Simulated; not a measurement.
## Electronic structure of C2H9BOSi in real space

The calculation's input:

```
crystal:
  periodic: [false, false, false]
  atoms:
    - {symbol: B, position_ang: [-1.471914, 2.165131, 0.354104]}
    - {symbol: C, position_ang: [-0.294748, 1.195424, 0.100175]}
    - {symbol: O, position_ang: [-0.585070, 0.139793, -0.779198]}
    - {symbol: C, position_ang: [0.504010, -0.734938, -0.995283]}
    - {symbol: Si, position_ang: [0.772969, -2.000572, 0.396620]}
    - {symbol: H, position_ang: [-1.272828, 3.098232, 1.076645]}
    - {symbol: H, position_ang: [-2.547408, 2.003065, -0.138077]}
    - {symbol: H, position_ang: [0.044409, 0.826180, 1.088628]}
    - {symbol: H, position_ang: [0.569259, 1.787449, -0.263180]}
    - {symbol: H, position_ang: [0.283850, -1.289260, -1.913388]}
    - {symbol: H, position_ang: [1.429585, -0.169860, -1.185962]}
    - {symbol: H, position_ang: [1.919816, -2.874327, 0.026589]}
    - {symbol: H, position_ang: [1.083289, -1.345649, 1.696246]}
    - {symbol: H, position_ang: [-0.447917, -2.830065, 0.564983]}
basis:
  gaussian: {orbitals: def2-TZVPP}
hamiltonian: {xc: pbe0, dispersion: d4}
output: {orbitals: {seedname: orbitals}}
```

Command:

```sh
dft run in.yaml --threads 4 --pin off --events-out ev --progress --plain --max-ram 10444MiB
```

Geometry: PBE0-D4/def2-TZVP.

Level of theory: RKS PBE0-D4/def2-TZVPP.

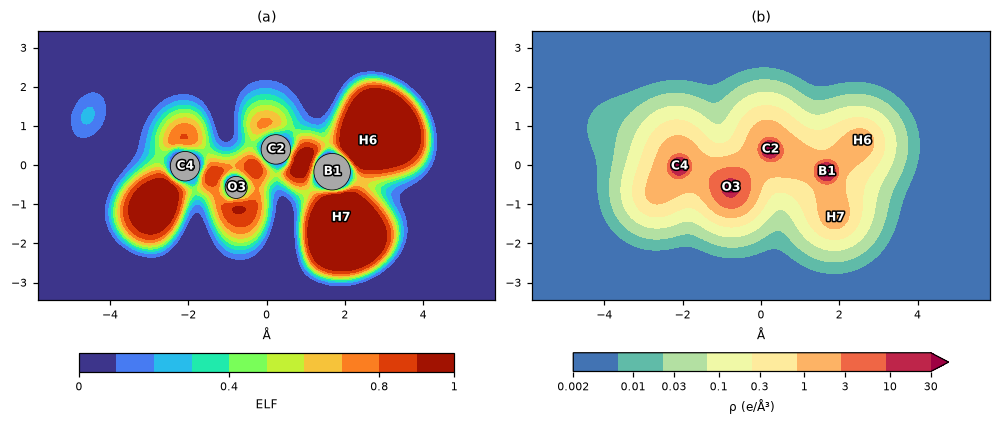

Figure 1. (a) electron localisation function; (b) electron density on the plane of atoms C2, O3 and C4. Grey discs cover the atomic cores in the ELF map.

### Describe what can be read from this map.

The plane passes through B, C, O and H nuclei. C–O (1.40 Å): ρ at the midpoint is about 2.1 e/Å³, with its minimum of 1.8 e/Å³ about 0.5 Å from C; the ELF peaks at about 0.90 between the atoms: a polar covalent bond. C–B (1.55 Å): ρ at the midpoint is about 1.5 e/Å³; the ELF peaks at about 1 between the atoms (a shared electron pair). B–H (1.19 Å): ρ is about 1.3 e/Å³ halfway; the ELF climbs to about 1 towards the hydrogen, as it does in any bond to H (an ordinary covalent bond to hydrogen). The ELF also peaks beside O3, away from the bonds: lone-pair regions.

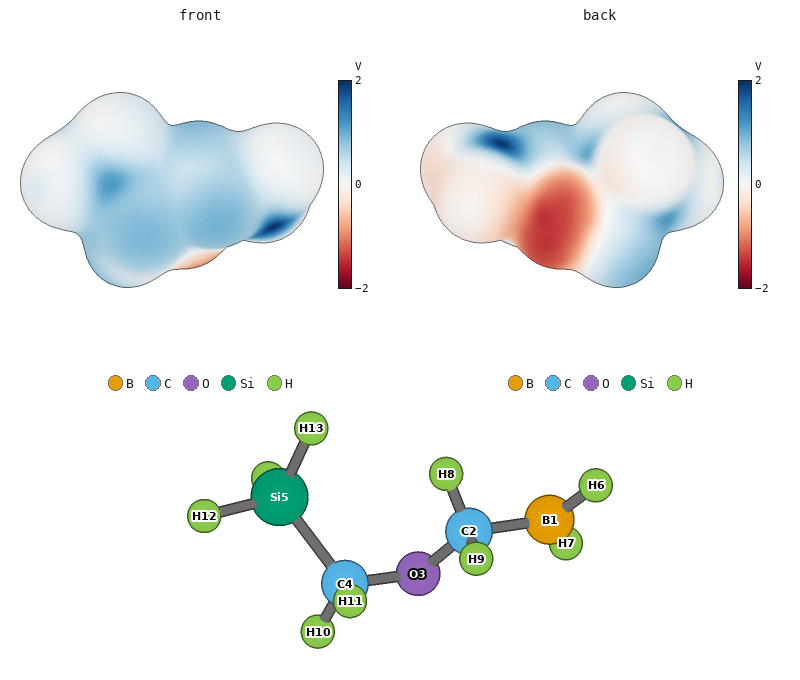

Figure 2. The molecular electrostatic potential painted on the density surface at 0.002 e/bohr³, seen from the front and from behind; the colour scale runs from red (negative) to blue (positive). The bare structure is drawn below in the same view.

### Where is the surface potential most negative and most positive?

The most negative region (about −1.4 V, or −32 kcal/mol for a unit charge) lies over O3, the most positive (about +1.7 V, or +39 kcal/mol for a unit charge) over B1. O3 is a likely acceptor of a hydrogen bond.

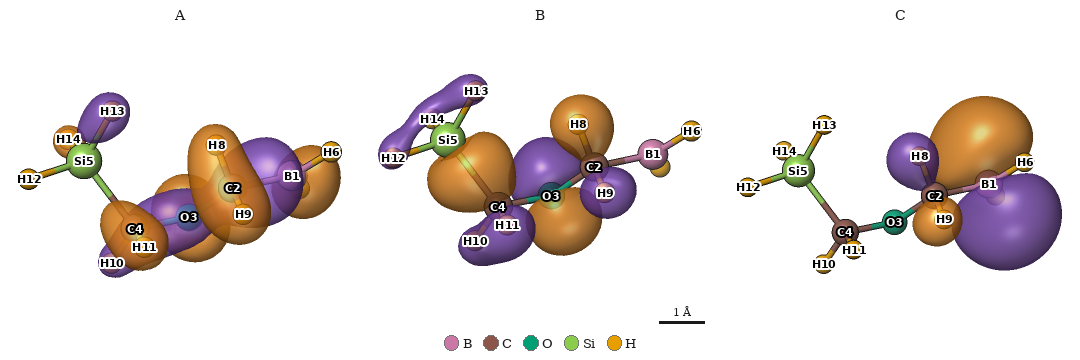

Figure 3. Three frontier orbitals at ±0.1 Å⁻³ᐟ² (orange and purple are the two phases), in no order.

### Which picture is the HOMO−1, the HOMO and the LUMO?

A is the HOMO−1 (−8.83 eV). It lies mainly on O3 (about 30 %), C2 (about 20 %), B1 (about 15 %), C4 (about 10 %) and H9 (about 5 %). B is the HOMO (−7.20 eV). It lies mainly on O3 (about 50 %), C4 (about 15 %), Si5 (about 10 %) and C2 (about 5 %). C is the LUMO (−1.43 eV). Its weight (Hirshfeld) is mainly on B1 (about 65 %), C2 (about 10 %), H7 (about 10 %) and H6 (about 10 %).

### What is the HOMO–LUMO gap?

5.77 eV between the orbital energies.

The PBE0-D4/def2-TZVPP single point behind this (14 atoms in its input) took 3.6 s on 4 threads of Arm Neoverse V1. The host was shared, so the time is rough. The program was a development build.
